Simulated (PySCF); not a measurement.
Run report: Pd²⁺, atomic calculation

System: Pd²⁺, configuration 1s2 2s2 2p6 3s2 3p6 3d10 4s2 4p6 4d7 5s1, multiplicity 3.
Method: unrestricted LDA, def2-TZVPPD with ECP28, scalar-relativistic core potential (PySCF).

The input:
```python
from pyscf import gto, scf, dft, mp, cc
mol = gto.M(atom="Pd 0 0 0", charge=2, spin=2, symmetry="D2h",
            basis="def2-TZVPPD",
            ecp="def2-TZVPPD")
mf = dft.UKS(mol, xc="LDA,VWN")
mf.irrep_nelec = {'Ag': (3, 3), 'B1g': (1, 1), 'B2g': (1, 0), 'B3g': (1, 0), 'B1u': (1, 1), 'B2u': (1, 1), 'B3u': (1, 1)}
mf.kernel()
```

The script is an equivalent of what the driver set up; the driver started from orbitals of its own, so the log can be shorter than this script's would be, and it computed the properties (radii, ⟨L²⟩, response) afterwards. It held the occupations shell by shell, which the script's counts by irreducible representation don't always enforce.

The program's output (extracts):
```
damping factor = 0
level_shift factor = 0
DIIS = <class 'pyscf.scf.diis.CDIIS'>
diis_start_cycle = 1
diis_space = 10
diis_damp = 0
SCF conv_tol = 1e-09
SCF conv_tol_grad = None
number electrons alpha = 9  beta = 7
XC functionals = LDA,VWN
    P. A. M. Dirac.,  Math. Proc. Cambridge Philos. Soc. 26, 376 (1930)
    F. Bloch.,  Z. Phys. 57, 545 (1929)
    S. H. Vosko, L. Wilk, and M. Nusair.,  Can. J. Phys. 58, 1200 (1980)
cycle= 1 E= -126.282466769395  delta_E= -0.00873  |g|= 0.0803  |ddm|= 0.405
cycle= 2 E= -126.282954466283  delta_E= -0.000488  |g|= 0.0684  |ddm|= 0.141
cycle= 3 E= -126.284228692429  delta_E= -0.00127  |g|= 0.000165  |ddm|= 0.0623
cycle= 4 E= -126.284228705526  delta_E= -1.31e-08  |g|= 3.14e-05  |ddm|= 0.00017
cycle= 5 E= -126.284228705848  delta_E= -3.22e-10  |g|= 1.59e-06  |ddm|= 3.98e-05
converged SCF energy = -126.284228705848  <S^2> = 3.0015473  2S+1 = 3.6064095
```

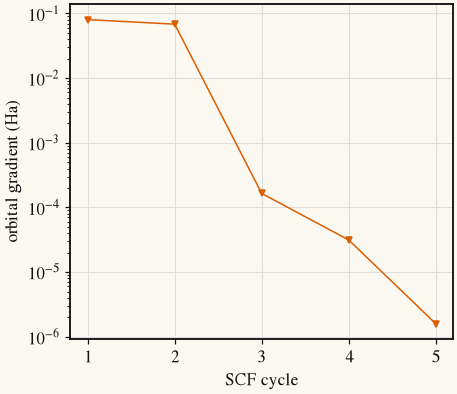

Fig. 1: Convergence: orbital gradient against the SCF cycle. The residual falls at every step. It goes from 0.080 to 1.6×10⁻⁶ in 5 steps.

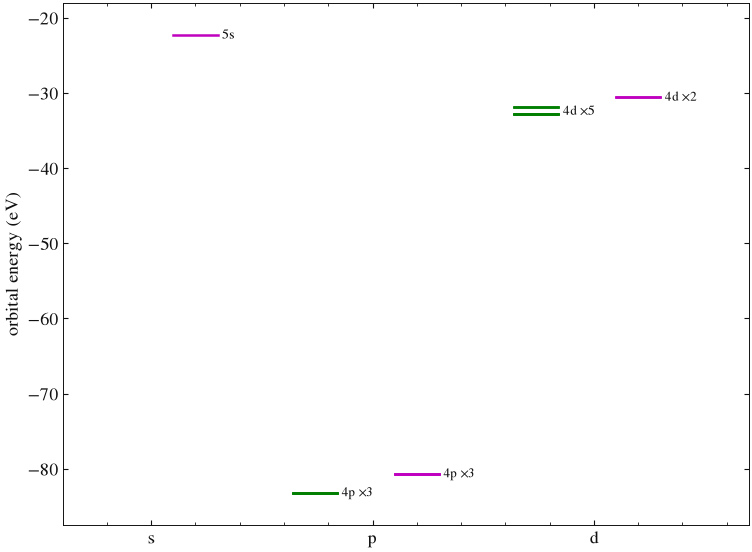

Fig. 2: Orbital energies of the mean field, from the top down to −83.2 eV, by angular momentum, α spin at the left of each column and β at the right; ×n counts the orbitals under one label. Empty levels that the record names by l alone aren't drawn. The highest filled orbital is 5s β at −22.3 eV, the lowest empty one d β at −30.3 eV.

Key numbers:

| quantity | value |
| --- | --- |
| outcome | converged |
| total energy (valence electrons, under a core potential) | −126.284229 hartree |
| ⟨S²⟩ | 3.002 |
| ⟨L²⟩ | 12.00 |
| SCF iterations | 5 |
| hardware | 1 CPU thread, shared host |

Notes:

The driver held the occupations shell by shell, and empty d levels lie below the filled 5s. The script shown fixes the counts by irreducible representation only, so by itself it can fall to another configuration. This is not the ground configuration of the species. ⟨S²⟩ is 3.00 where a pure state of this multiplicity has 2.00, so the determinant is spin-contaminated.
